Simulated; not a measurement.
Input file:

```
crystal:
  periodic: [false, false, false]
  atoms:
    - {symbol: C, position_ang: [-1.060680, -0.756148, 2.177938]}
    - {symbol: N, position_ang: [-0.017216, -0.548138, 1.240192]}
    - {symbol: Mo, position_ang: [0.879997, 0.218399, -0.022888]}
    - {symbol: O, position_ang: [2.544623, 0.790018, 0.715034]}
    - {symbol: N, position_ang: [0.004918, 1.597019, -0.587766]}
    - {symbol: C, position_ang: [-1.025484, 2.552770, -0.770394]}
    - {symbol: O, position_ang: [1.062918, -1.001243, -1.446471]}
    - {symbol: C, position_ang: [0.726305, -2.349670, -1.604562]}
    - {symbol: H, position_ang: [-1.865743, -0.021725, 2.062870]}
    - {symbol: H, position_ang: [-0.674290, -0.687215, 3.200841]}
    - {symbol: H, position_ang: [-1.491051, -1.755680, 2.051747]}
    - {symbol: H, position_ang: [2.873115, 1.661645, 0.485501]}
    - {symbol: H, position_ang: [-1.836263, 2.421054, -0.045012]}
    - {symbol: H, position_ang: [-1.449785, 2.475732, -1.777827]}
    - {symbol: H, position_ang: [-0.628247, 3.567167, -0.652890]}
    - {symbol: H, position_ang: [-0.150390, -2.445916, -2.254496]}
    - {symbol: H, position_ang: [0.506880, -2.830444, -0.644899]}
    - {symbol: H, position_ang: [1.562794, -2.876123, -2.075117]}
basis:
  gaussian: {orbitals: def2-TZVPP}
hamiltonian: {xc: pbe0, dispersion: d4}
output: {orbitals: {seedname: orbitals}}
```

Run with:

```sh
dft run in.yaml --threads 4 --pin off --events-out ev --progress --plain --max-ram 66560MiB --backend cuda --devices 0, --max-vram 37GiB
```

Geometry: PBE0-D4/def2-TZVP; core potentials replace the inner electrons of Mo.

Level of theory: RKS PBE0-D4/def2-TZVPP.

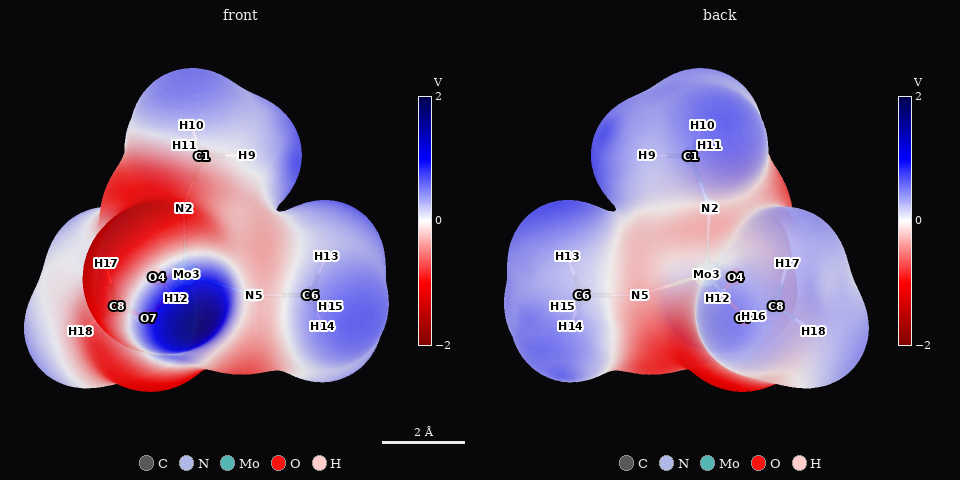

C₃H₁₀MoN₂O₂ (SMILES C[N]=[Mo]([OH])(=[N]C)[O]C). The molecular electrostatic potential painted on the density surface at 0.001 e/bohr³, seen from the front and from behind; the colour scale runs from red (negative) to blue (positive).

> Describe the electrostatic potential map.

The most negative region (about −1.5 V, or −35 kcal/mol for a unit charge) lies over O4, the most positive (about +1.6 V, or +37 kcal/mol for a unit charge) over H12. O4 is a likely acceptor of a hydrogen bond.

Timing: the PBE0-D4/def2-TZVPP single point behind this (18 atoms in its input) took 4.9 s (wall time) on one NVIDIA H100 GPU, with 4 threads of AMD EPYC 7R13. The host and GPU were shared, and the program was a development build.
